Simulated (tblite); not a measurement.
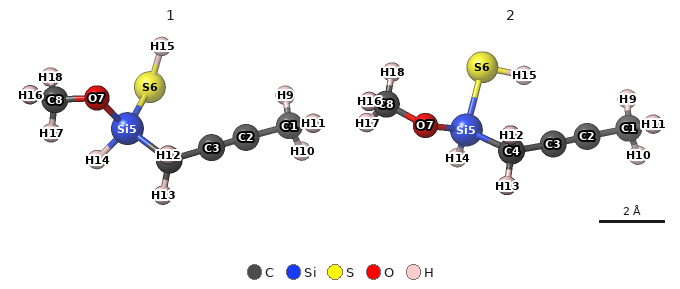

Two geometries of C$_{5}$H$_{10}$OSSi, drawn at one scale. One is the start of a relaxation, the other its converged end. The picture is a ball-and-stick view, seen at a tilt.

Method: GFN2-xTB geometry optimisation, gas phase in tblite. 

### Which of the two is the end point?

Structure 2 is the relaxed one. The atom that moves furthest after the best rigid fit is H15 (1.13 Å). By element the largest moves are H 1.13 Å, O 0.96 Å, S 0.90 Å, C 0.32 Å, Si 0.15 Å. Near-neighbour distances that change, for instance: Si5–O7 1.726 → 1.615 Å, C4–Si5 1.823 → 1.899 Å, S6–H15 1.398 → 1.323 Å, C4–H12 1.135 → 1.093 Å. Bond angles that change, for instance: Si5–O7–C8 106.1° → 127.9°, Si5–S6–H15 112.1° → 95.4°, C4–Si5–O7 113.1° → 104.5°. Among other motions, groups turn about Si5–S6 by about 120°, Si5–O7 by about 45°, C4–Si5 by about 45°. Over 158 geometry steps the energy falls by 28.8 kcal/mol. Cost: 2.2 s on 1 thread of Arm Neoverse N1 (shared host).
